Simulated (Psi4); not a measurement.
Run report: CH5BClN, single-point calculation

- system: CH5BClN, SMILES NCBCl
- method: PBE/cc-pVDZ, RKS (Psi4 1.11)

The geometry comes from this level: PBE0-D4/def2-TZVP.

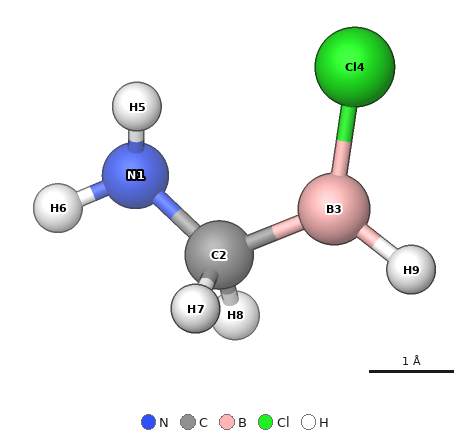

Fig. 1: The input geometry (ball-and-stick view, seen at a tilt; atoms are numbered from 1 in the order of the input).

### Input file (job.py)
```python
import psi4

psi4.set_memory('1600 MB')
psi4.set_num_threads(1)
psi4.set_output_file('psi4.out', False)

m = psi4.geometry("""
N     -0.982500     0.902000     0.103600
C      0.104400     0.053300     0.532000
B      0.577300    -1.055600    -0.440200
Cl     0.054200    -1.097200    -2.108100
H     -0.910300     1.129300    -0.878900
H     -1.020500     1.764600     0.627600
H      1.053500     0.586400     0.761400
H     -0.145900    -0.439400     1.483000
H      1.358200    -1.889700    -0.097600
symmetry c1
""")

options = {'basis': 'cc-pVDZ', 'scf_type': 'df', 'guess': 'sap'}
psi4.set_options(options)

e, wfn = psi4.energy("pbe", molecule=m, return_wfn=True)
print('E =', round(e, 9))
```

Hardware: 1 thread of Intel Xeon @ 2.90GHz (Ice Lake), 16 GiB of memory available, shared host.

Launched with:
```bash
python job.py
```

### Log
```
Psi4 1.11 release

   => Loading Basis Set <=

    Name: CC-PVDZ
    Role: ORBITAL
    Keyword: BASIS

         ---------------------------------------------------------
                                   SCF
                              RKS Reference
                        1 Threads,   1525 MiB Core
         ---------------------------------------------------------

  ==> Geometry <==

    Molecular point group: c1
    Full point group: C1

    Geometry (in Angstrom), charge = 0, multiplicity = 1:

       Center              X                  Y                   Z               Mass
    ------------   -----------------  -----------------  -----------------  -----------------
         N           -0.931648313954     1.363678811431     0.997118106615    14.003074004430
         C            0.155251686046     0.514978811431     1.425518106615    12.000000000000
         B            0.628151686046    -0.593921188569     0.453318106615    11.009305360000
         CL           0.105051686046    -0.635521188569    -1.214581893385    34.968852682000
         H           -0.859448313954     1.590978811431     0.014618106615     1.007825032230
         H           -0.969648313954     2.226278811431     1.521118106615     1.007825032230
         H            1.104351686046     1.048078811431     1.654918106615     1.007825032230
         H           -0.095048313954     0.022278811431     2.376518106615     1.007825032230
         H            1.409051686046    -1.428021188569     0.795918106615     1.007825032230

  Running in c1 symmetry.

  Rotational constants: A =      0.44789  B =      0.11397  C =      0.09278 [cm^-1]
  Rotational constants: A =  13427.36695  B =   3416.87062  C =   2781.39317 [MHz]
  Nuclear repulsion =  141.976577608601218

  Charge       = 0
  Multiplicity = 1
  Electrons    = 40
  Nalpha       = 20
  Nbeta        = 20

  ==> Algorithm <==

  SCF Algorithm Type is DF.
  DIIS enabled.
  MOM disabled.
  Fractional occupation disabled.
  Guess Type is SAP.
  Energy threshold   = 1.00e-06
  Density threshold  = 1.00e-06
  Integral threshold = 1.00e-12

  ==> Primary Basis <==

  Basis Set: CC-PVDZ
    Blend: CC-PVDZ
    Number of shells: 41
    Number of basis functions: 85
    Number of Cartesian functions: 89
    Spherical Harmonics?: true
    Max angular momentum: 2

  ==> DFT Potential <==

   => LibXC <=

    Version 7.1.2

   => Composite Functional: PBE <=

    PBE GGA Exchange-Correlation Functional

    Deriv               =              1
    GGA                 =           TRUE
    Meta                =          FALSE

    Exchange Hybrid     =          FALSE
    MP2 Hybrid          =          FALSE

   => Exchange Functionals <=

    1.0000     XC_GGA_X_PBE

   => Correlation Functionals <=

    1.0000     XC_GGA_C_PBE

   => LibXC Density Thresholds  <==

    XC_GGA_C_PBE:  1.00E-12
    XC_GGA_X_PBE:  1.00E-15

   => Molecular Quadrature <=

    Radial Scheme          =       TREUTLER
    Pruning Scheme         =           NONE
    Nuclear Scheme         =       TREUTLER

    Blocking Scheme        =         OCTREE
    BS radius alpha        =              1
    Pruning alpha          =              1
    Radial Points          =             75
    Spherical Points       =            302
    Total Points           =         192610
    Total Blocks           =           1485
    Max Points             =            256
    Max Functions          =             85
    Weights Tolerance      =       1.00E-15

   => Loading Basis Set <=

    Name: (CC-PVDZ AUX)
    Role: JKFIT
    Keyword: DF_BASIS_SCF

  ==> Integral Setup <==

  DFHelper Memory: AOs need 0.026 GiB; user supplied 0.689 GiB.
  SCF_SUBTYPE=INCORE selected. In-core MEM_DF algorithm will be used.
  Using in-core AOs.

  ==> MemDFJK: Density-Fitted J/K Matrices <==

    J tasked:                   Yes
    K tasked:                    No
    wK tasked:                   No
    Memory [MiB]:               705
    Algorithm:                 Core
    Schwarz Cutoff:           1E-12
    Mask sparsity (%):       0.0000
    Fitting Condition:        1E-10

   => Auxiliary Basis Set <=

  Basis Set: (CC-PVDZ AUX)
    Blend: CC-PVDZ-JKFIT
    Number of shells: 153
    Number of basis functions: 437
    Number of Cartesian functions: 498
    Spherical Harmonics?: true
    Max angular momentum: 3

  Cached 100.0% of DFT collocation blocks in 0.428 [GiB].

  Minimum eigenvalue in the overlap matrix is 5.7958229457E-03.
  Reciprocal condition number of the overlap matrix is 1.0545440432E-03.
    Using symmetric orthogonalization.

  ==> Pre-Iterations <==

  ==> SAP guess <==

   => Molecular Quadrature <=

    Radial Scheme          =       TREUTLER
    Pruning Scheme         =           NONE
    Nuclear Scheme         =       TREUTLER

    Blocking Scheme        =         OCTREE
    BS radius alpha        =              1
    Pruning alpha          =              1
    Radial Points          =             75
    Spherical Points       =            302
    Total Points           =         192610
    Total Blocks           =           1485
    Max Points             =            256
    Max Functions          =             85
    Weights Tolerance      =       1.00E-15

   -------------------------------------------------------
    Irrep   Nso     Nmo     Nalpha   Nbeta   Ndocc  Nsocc
   -------------------------------------------------------
     A         85      85      20      20      20       0
   -------------------------------------------------------
    Total      85      85      20      20      20       0
   -------------------------------------------------------

  ==> Iterations <==

                           Total Energy        Delta E     RMS |[F,P]|

   @DF-RKS iter   1:  -573.00559170901897   -5.73006e+02   3.72134e-02 DIIS/ADIIS
   @DF-RKS iter   2:  -507.06543223677119    6.59402e+01   6.91044e-02 DIIS/ADIIS
   @DF-RKS iter   3:  -575.68927699189157   -6.86238e+01   2.76840e-02 DIIS/ADIIS
   @DF-RKS iter   4:  -577.97451589185607   -2.28524e+00   2.07359e-02 DIIS/ADIIS
   @DF-RKS iter   5:  -580.09990184790843   -2.12539e+00   1.21695e-02 DIIS/ADIIS
   @DF-RKS iter   6:  -580.53036474829980   -4.30463e-01   3.48075e-03 DIIS/ADIIS
   @DF-RKS iter   7:  -580.57767099335365   -4.73062e-02   1.63292e-03 DIIS/ADIIS
   @DF-RKS iter   8:  -580.58660329162342   -8.93230e-03   3.69996e-04 DIIS/ADIIS
   @DF-RKS iter   9:  -580.58707746736150   -4.74176e-04   2.03224e-04 DIIS/ADIIS
   @DF-RKS iter  10:  -580.58721856728891   -1.41100e-04   4.56876e-05 DIIS
   @DF-RKS iter  11:  -580.58722761680701   -9.04952e-06   1.32747e-05 DIIS
   @DF-RKS iter  12:  -580.58722835056597   -7.33759e-07   2.99523e-06 DIIS
   @DF-RKS iter  13:  -580.58722838649965   -3.59337e-08   5.16585e-07 DIIS
  Energy and wave function converged.

  ==> Post-Iterations <==

   Electrons on quadrature grid:
      Ntotal   =   40.0000142853 ; deviation = 1.429e-05

    Orbital Energies [Eh]
    ---------------------

    Doubly Occupied:

       1A   -100.677216     2A    -13.973165     3A     -9.909847
       4A     -9.178582     5A     -6.999735     6A     -6.995344
       7A     -6.991938     8A     -6.551787     9A     -0.802113
      10A     -0.762389    11A     -0.607477    12A     -0.456174
      13A     -0.427655    14A     -0.404777    15A     -0.374270
      16A     -0.334366    17A     -0.310998    18A     -0.305712
      19A     -0.255592    20A     -0.186067

    Virtual:

      21A     -0.071366    22A      0.033245    23A      0.070792
      24A      0.085311    25A      0.099601    26A      0.118836
      27A      0.138027    28A      0.190997    29A      0.234362
      30A      0.251336    31A      0.297135    32A      0.309636
      33A      0.357918    34A      0.427205    35A      0.453259
      36A      0.460024    37A      0.478883    38A      0.487690
      39A      0.547167    40A      0.558847    41A      0.577678
      42A      0.589772    43A      0.613614    44A      0.618952
      45A      0.645226    46A      0.651896    47A      0.671194
      48A      0.728931    49A      0.776866    50A      0.806252
      51A      0.840598    52A      0.844851    53A      0.881149
      54A      0.957990    55A      0.965930    56A      1.008539
      57A      1.087489    58A      1.127655    59A      1.239056
      60A      1.269611    61A      1.292385    62A      1.311760
      63A      1.377858    64A      1.488562    65A      1.551402
      66A      1.571306    67A      1.638939    68A      1.659920
      69A      1.704886    70A      1.708714    71A      1.769680
      72A      1.795385    73A      1.838292    74A      1.909263
      75A      2.030045    76A      2.071990    77A      2.134159
      78A      2.238397    79A      2.310722    80A      2.323761
      81A      2.416159    82A      2.544571    83A      2.576991
      84A      2.754152    85A      2.978951

    Final Occupation by Irrep:
              A
    DOCC [    20 ]
    NA   [    20 ]
    NB   [    20 ]

  @DF-RKS Final Energy:  -580.58722838649965

   => Energetics <=

    Nuclear Repulsion Energy =            141.9765776086012181
    One-Electron Energy =               -1079.3069974465702217
    Two-Electron Energy =                 402.9424551840182289
    DFT Exchange-Correlation Energy =     -46.1992637325488218
    Empirical Dispersion Energy =           0.0000000000000000
    VV10 Nonlocal Energy =                  0.0000000000000000
    Total Energy =                       -580.5872283864996461

Computation Completed

Properties will be evaluated at   0.000000,   0.000000,   0.000000 [a0]

Properties computed using the SCF density matrix

 Multipole Moments:

 ------------------------------------------------------------------------------------
     Multipole            Electronic (a.u.)      Nuclear  (a.u.)        Total (a.u.)
 ------------------------------------------------------------------------------------

 L = 1.  Multiply by 2.5417464519 to convert [e a0] to [Debye]
 Dipole X            :          0.4285993           -0.1400902            0.2885091
 Dipole Y            :         -3.8562431            4.3874763            0.5312332
 Dipole Z            :         -6.3041054            6.6418663            0.3377608
 Magnitude           :                                                    0.6924801

 ------------------------------------------------------------------------------------

	total time  =          8 seconds =       0.13 minutes
```

### Standard output
```
E = -580.587228386
```

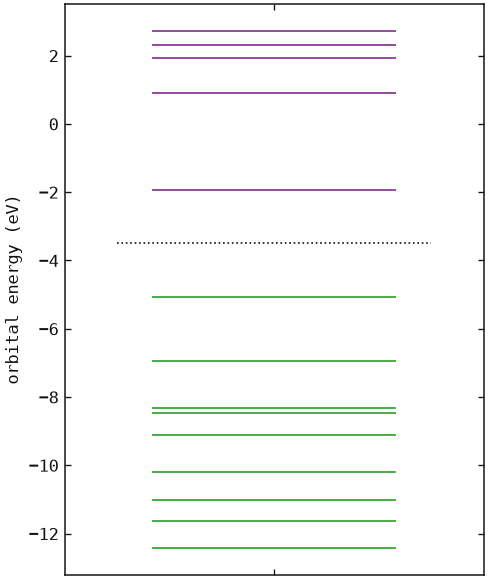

Fig. 2: Orbital energies near the frontier; the dotted line parts filled from empty levels, and levels within 0.02 eV of each other stand side by side. Highest filled −5.06 eV, lowest empty −1.94 eV, 3.12 eV apart.

### Summary

- outcome: converged
- total energy: −580.587228 hartree
- basis functions: 85
- HOMO: −5.06 eV
- LUMO: −1.94 eV
- dipole moment: 1.76 D
- wall time: 8.7 s
- peak memory: 0.69 GiB
